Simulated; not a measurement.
**Wannier-function calculation of ZnSnSb₂**

- system: ZnSnSb₂ (P3m1, 4 atoms in the cell)
- method: maximally localised Wannier functions of r2SCAN bands, plane waves, PAW, no spin polarisation

The structure was built on a prototype by a generator; it need not be a known phase. The geometry comes from this level: r2SCAN. It belongs to a series of runs on one base structure; here: anion s p. Figures and captions count atoms from 1; the log counts them from 0 in places.

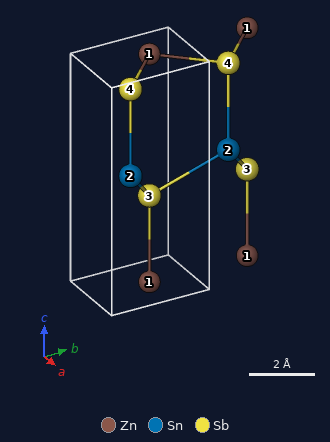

Figure 1. The structure (ball-and-stick view of the cell of the calculation, repeated 1 × 2 × 1, seen slightly off an axis; atoms are numbered from 1 in the order of the input). Near neighbours in the crystal (not all of them lie inside the picture): Zn has 4 Sb at 2.62 to 2.79 Å; Sn has 4 Sb at 2.80 to 2.87 Å; Sb has 3 Sn at 2.87 Å and 1 Zn at 2.79 Å; Sb has 1 Sn at 2.80 Å and 3 Zn at 2.62 Å.

Input file
```yaml
crystal:
  lattice:
    - [4.4539600552, 0.0, 0.0]
    - [-2.2269800276, 3.8572425553, 0.0]
    - [0.0, 0.0, 7.350592546]
  atoms:
    - { symbol: Zn, position: [0.3333333333, 0.6666666667, -0.0294123667] }
    - { symbol: Sn, position: [0.6666666667, 0.3333333333, 0.5244516177] }
    - { symbol: Sb, position: [0.3333333333, 0.6666666667, 0.3496853984] }
    - { symbol: Sb, position: [0.6666666667, 0.3333333333, 0.9052753505] }
kpoints:
  mp_grid: { grid: [6, 6, 4] }
  band_path:
    path:
      - [[0.0, 0.0, 0.0], [0.5, -8.766468122202e-17, -1.332584446584e-18], [0.3333333333333, 0.3333333333333, -6.136562583529e-33], [0.0, 0.0, 0.0], [3.417810766976e-35, -1.435106837941e-35, 0.5], [0.5, -8.729734766684e-17, 0.5], [0.3333333333333, 0.3333333333333, 0.5], [3.417810766976e-35, -1.435106837941e-35, 0.5]]
      - [[0.5, -8.729734766684e-17, 0.5], [0.5, -8.766468122202e-17, -1.332584446584e-18]]
      - [[0.3333333333333, 0.3333333333333, 0.5], [0.3333333333333, 0.3333333333333, -6.136562583529e-33]]
    npoints: 10
hamiltonian:
  xc: r2scan
scf:
  occupations: { method: fermi_dirac, width: 0.02 }
  n_extra_bands: 6
output:
  forces: false
  stress: false
  eigenvalues: true
  wannier:
    kmesh: [6, 6, 2]
    projections: [{ species: Sb, l: s, shell: 5 }, { species: Sb, l: p, shell: 5 }]
    minimise: true
    write_hr: true
    conv_tol: 1.0e-08
    max_iter: 3000
```

File wannier.win
```
! dft wannier90 interface
! projections by site (counted from 0) and shell: 2 5S, 3 5S, 2 5P, 3 5P
! states of the run's bands (counted from 1): 16-17, combinations of 18-29
! their least projectability: 0.5570
num_bands = 8
num_wann  = 8
num_iter  = 2000
conv_tol = 1e-8
conv_window = 5
guiding_centres = true
shell_list = 2 1
write_hr = true

begin unit_cell_cart
Ang
        4.453960055232135                      0.0                      0.0
      -2.2269800276160674         3.85724255527217                      0.0
                      0.0                      0.0              7.350592546
end unit_cell_cart

begin atoms_frac
Zn       0.33333333333333326       0.6666666666666666            -0.0294123667
Sn        0.6666666666666666       0.3333333333333333             0.5244516177
Sb       0.33333333333333326       0.6666666666666666             0.3496853984
Sb        0.6666666666666666       0.3333333333333333             0.9052753505
end atoms_frac

mp_grid = 6 6 2
```

Hardware: 4 threads of Arm Neoverse V1, 24 GiB of memory available, shared host.

Launch command:
```bash
dft run input.yaml --threads 4 --pin off --max-ram 3686MiB --backend cpu --events-out ev --progress --plain --runs-dir out
```

The program's output
```
scf.n_extra_bands = 6 over 28 filled bands (N_el = 56.0): the run solves 34 bands
Engine: dft, aarch64-unknown-linux-gnu
Pseudopotentials: kind: paw
Pseudopotential: Zn, paw, valence charge 12, recommended cutoff 500 eV (meta_gga), Zn.paw
Pseudopotential: Sn, paw, valence charge 14, recommended cutoff 500 eV (meta_gga), Sn.paw
Pseudopotential: Sb, paw, valence charge 15, recommended cutoff 500 eV (meta_gga), Sb.paw
Functional definition: r2SCAN
  parameter k0 = 0.174
  parameter k1 = 0.065
  parameter a1 = 4.9479
  exchange = r2scan_x(k0 = k0, k1 = k1, a1 = a1)
  correlation = r2scan_c
Crystal: 4 atoms, lattice volume = 126.283 Å³
Basis set: ecut = 500 eV, 3213 PW (Γ), exchange–correlation on 144×144×216 points (64 copies of the dense FFT grid, shifted against one another)
Bands: 34, of which v1, the nominal top of the filled ones, is band 28 counted from 1 (27 counted from 0)
Symmetry: 6 space group operations
Space group: P3m1 (ITA 156), of the structure as read, at distance tolerance 5.0e-5 Å
k-points: 24 of 144 (time reversal used)
Non-local potential: Zn, projectors of the file, l = 0: 2, l = 1: 2, l = 2: 3, l = 3: 1
Non-local potential: Sn, projectors of the file, l = 0: 2, l = 1: 2, l = 2: 2, l = 3: 2
Non-local potential: Sb, projectors of the file, l = 0: 2, l = 1: 2, l = 2: 2, l = 3: 2
PAW form: soft (Blöchl's): semilocal exchange-correlation on the pseudo side does not see the compensation charge
PAW frozen core: Zn, regenerated for the run's functional (the file was generated under x = pbe(κ = 0.804, μ = 0.2195149727645171), c = pbe(β = 0.06672455060314922))
PAW frozen core: Sn, regenerated for the run's functional (the file was generated under x = pbe(κ = 0.804, μ = 0.2195149727645171), c = pbe(β = 0.06672455060314922))
PAW frozen core: Sb, regenerated for the run's functional (the file was generated under x = pbe(κ = 0.804, μ = 0.2195149727645171), c = pbe(β = 0.06672455060314922))
PAW one-centre angular grid: Zn, 590 points (default); XC on 261 of its mesh's 2673 points in the sphere
PAW one-centre angular grid: Sn, 590 points (default); XC on 249 of its mesh's 2787 points in the sphere
PAW one-centre angular grid: Sb, 590 points (default); XC on 160 Gauss nodes
Initial density: superposition of atomic densities (neutral atoms: chi_scale 0, normalization atom), corrected by the library's trained network
Initial wavefunctions: pseudopotential atomic-orbital guess
Functional: x = r2scan, c = r2scan; τ floored in thin density (d = 2e-4 eV/Å³)
SCF iter   1: F=—  HF=-22362.833411 eV  |F-HF|=—  |Δ(HF+E_count)|=         —  Δρ=9.72e-3  dr2=1.44e-1  dr2_τ=6.41e-3  ethr=1.77e-3  ⟨swp⟩=8.2  Hψ=3929  notcnv=0  defer=2
preconditioner: auto → Resta (q_TF=auto, 2.382 Å⁻¹)  ε∞=4.2  [insulator: Δε(μ)=0.203 eV  Ē_g=9.348 eV  σ=0.020 eV  W_gap=0.51  n_scr=34 (ndim 8)  ℏωp=16.8 eV  f_vac=0.079  D(μ)=0.36/eV (n_scr^D=0)  ε∞_Penn≈4.2]
SCF iter   2: F=—  HF=-22362.817208 eV  |F-HF|=—  |Δ(HF+E_count)|=   1.62e-2  Δρ=2.71e-3  dr2=2.15e-2  dr2_τ=2.51e-4  ethr=2.57e-4  ⟨swp⟩=2.9  Hψ=1429  notcnv=0  defer=26
preconditioner: auto → LDOS  [insulator: Δε(μ)=0.208 eV  Ē_g=9.123 eV  σ=0.020 eV  W_gap=0.86  n_scr=34 (ndim 8)  ℏωp=16.8 eV  f_vac=0.080  D(μ)=0.61/eV (n_scr^D=2)  ε∞_Penn≈4.4  β→1.0]
SCF iter   3: F=—  HF=-22362.814522 eV  |F-HF|=—  |Δ(HF+E_count)|=   2.69e-3  Δρ=3.62e-3  dr2=1.04e-2  dr2_τ=1.10e-4  ethr=3.84e-5  ⟨swp⟩=3.1  Hψ=1306  notcnv=0  defer=26
SCF iter   4: F=—  HF=-22362.810077 eV  |F-HF|=—  |Δ(HF+E_count)|=   4.45e-3  Δρ=3.98e-4  dr2=4.95e-4  dr2_τ=8.76e-6  ethr=1.86e-5  ⟨swp⟩=2.5  Hψ=1399  notcnv=0  defer=26
SCF iter   5: F=—  HF=-22362.810028 eV  |F-HF|=—  |Δ(HF+E_count)|=   4.86e-5  Δρ=1.76e-4  dr2=4.92e-5  dr2_τ=1.03e-6  ethr=8.84e-7  ⟨swp⟩=2.0  Hψ=1183  notcnv=0  defer=26
SCF iter   6: F=—  HF=-22362.810053 eV  |F-HF|=—  |Δ(HF+E_count)|=   2.46e-5  Δρ=5.31e-5  dr2=5.08e-6  dr2_τ=1.44e-7  ethr=8.79e-8  ⟨swp⟩=2.0  Hψ=1342  notcnv=0  defer=26
SCF iter   7: F=—  HF=-22362.810054 eV  |F-HF|=—  |Δ(HF+E_count)|=   7.03e-7  Δρ=1.28e-5  dr2=2.32e-7  dr2_τ=5.52e-9  ethr=9.07e-9  ⟨swp⟩=2.0  Hψ=1341  notcnv=0  defer=26
SCF iter   8: F=-22362.810054 eV  HF=-22362.810054 eV  |F-HF|=1.19e-8  |Δ(HF+E_count)|=   1.39e-7  Δρ=3.06e-6  dr2=1.91e-8  dr2_τ=2.69e-10  ethr=1.79e-10  ⟨swp⟩=9.3  Hψ=2764  notcnv=0
SCF 1 converged in 8 iterations: F = -22362.810054 eV  dr2 = 1.91e-8
  greatest PAW one-centre occupation: 0.993 electrons in one spin orbital (limit 2), on the Sb atom at site 3 (counted from 0), in its partial waves of l = 2
NSCF: frozen V_eff on 93 k-points
NSCF: frozen V_eff on 17 k-points
the Wannier pass solved 17 of the 72 points of its mesh, and has the states at the others by symmetry: states obtained by the crystal's operations at points that were solved too leave a residual of 2.35e-13 eV (read by the count's bands and the next), within 8.33e-6 eV
NSCF: frozen V_eff on 17 k-points
the Wannier pass solved 17 of the 72 points of its mesh, and has the states at the others by symmetry: states obtained by the crystal's operations at points that were solved too leave a residual of 2.95e-13 eV (read by the count's bands and the next), within 8.33e-6 eV
SCF converged after 8 iterations
Free energy (F): -22362.810054 eV
Harris-Foulkes:  -22362.810054 eV  (|F-HF|=1.19e-8)
Internal energy: -22362.809133 eV  (E = F + TS)
E sigma→0 (E₀):  -22362.809594 eV
Entropy (-TS):   -0.000921 eV (-0.230 meV/atom)
Fermi energy:    7.589823 eV
--- Per-component energies (eV) ---
  E_band       = -554.494780
  E_kinetic    = 729.134955
  E_local      = -6730.116182  (includes V_loc(G=0)·N_el)
  E_nonlocal   = 1310.343149
  E_hartree    = 3132.418708
  E_xc         = -751.776621
  E_vxc        = -361.759807  (∫ρ·V_xc dr)
  E_paw        = -15214.603634  (= ΣΔE_a)
  E_vpaw       = -1790.431353  (= ΣTr[D̂ρ^β])
  E_aug_tail   = -0.000050  (compensation charges beyond the density's cutoff)
  E_vtau       = 23.503784  (kinetic-family band-sum trace: ∫τ·v_τ [+ j·A + Jᵃ·Aᵃ] dr)
  E_ewald      = -4839.774234
  E_core_change = 1.564775  (= ΣΔE_core)
  E_smearing   = -0.000921  (= −TS)
  E_closure    = 0.000000  (closes the sum)
  Σ components = -22362.810054   (vs F -22362.810054, Δ=0.00e0)
--- Band table (eV; the first three rows and the last of 24) ---
  k-point 0: bands = ["-22.5498", "-22.5498", "-22.4964", "-22.4964", "-22.4871", "-21.8587", "-21.7893", "-21.7893", "-21.6785", "-21.6785", "-15.2311", "-15.2311", "-15.2132", "-15.1881", "-15.1881", "-4.4226", "-2.6335", "0.0906", "0.0906", "0.2613", "0.2613", "0.2628", "0.7406", "5.9375", "5.9375", "6.6351", "7.3231", "7.7250", "7.7250", "8.9234", "9.6310", "9.6310", "10.4460", "12.6580"]
  k-point 1: bands = ["-22.5498", "-22.5498", "-22.4964", "-22.4964", "-22.4871", "-21.8587", "-21.7893", "-21.7893", "-21.6785", "-21.6785", "-15.2311", "-15.2311", "-15.2132", "-15.1881", "-15.1881", "-4.3293", "-2.8862", "0.0807", "0.0906", "0.0906", "0.2609", "0.2609", "1.5117", "5.2477", "6.0193", "6.0193", "7.5153", "7.5153", "7.7653", "9.3793", "9.7937", "9.7937", "10.6609", "12.4068"]
  k-point 2: bands = ["-22.5498", "-22.5498", "-22.4964", "-22.4964", "-22.4871", "-21.8587", "-21.7893", "-21.7893", "-21.6785", "-21.6785", "-15.2311", "-15.2311", "-15.2133", "-15.1881", "-15.1881", "-4.2061", "-3.1468", "0.0193", "0.0906", "0.0906", "0.2606", "0.2606", "2.5141", "3.9542", "6.1204", "6.1204", "7.3048", "7.3048", "7.9852", "9.1402", "9.9481", "9.9481", "11.9336", "12.1765"]
  k-point 23: bands = ["-22.5477", "-22.5473", "-22.4966", "-22.4965", "-22.4851", "-21.8563", "-21.7903", "-21.7900", "-21.6773", "-21.6769", "-15.2398", "-15.2227", "-15.2048", "-15.1927", "-15.1915", "-2.3767", "-2.3244", "-0.4831", "0.1701", "0.1908", "0.2596", "0.2666", "0.6733", "2.2044", "3.3831", "4.4885", "5.2879", "6.0230", "8.1974", "9.3838", "10.3649", "12.3063", "12.5157", "12.9363"]
Wannier search: line search 1 of at most 3000: gauge-dependent spread (as the search counts it) 7.3857551 Å², largest recent change 2.0e0 Å² and fall left 6.3e-2 Å² against conv_tol 1.0e-8 Å², 0 stops escaped
```

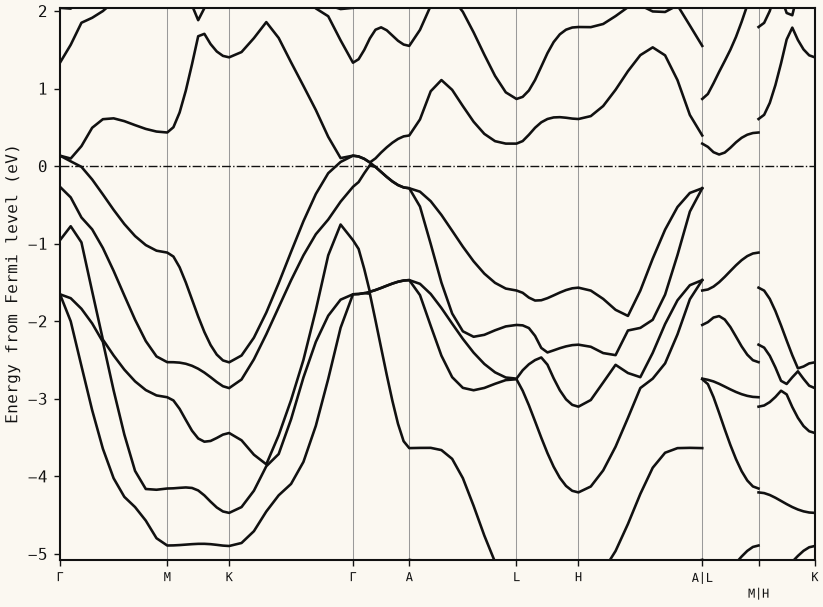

Figure 2. Band structure along Γ–M–K–Γ–A–L–H–A|L–M|H–K, with energies from the Fermi level. Bands cross the Fermi level: a metal at this level of theory.

Summary

| quantity | value |
| --- | --- |
| outcome | converged |
| space group (tolerance 0.01 Å) | P3m1 (156) |
| electrons treated | 56 |
| free energy | −22362.8101 eV |
| total spread of the Wannier functions | 28.224 Å² |
| Fermi energy | 7.590 eV |
| band gap | none (metallic) |
| wall time | 20 s (CPU time 76 s) |
| peak memory | 0.79 GiB |
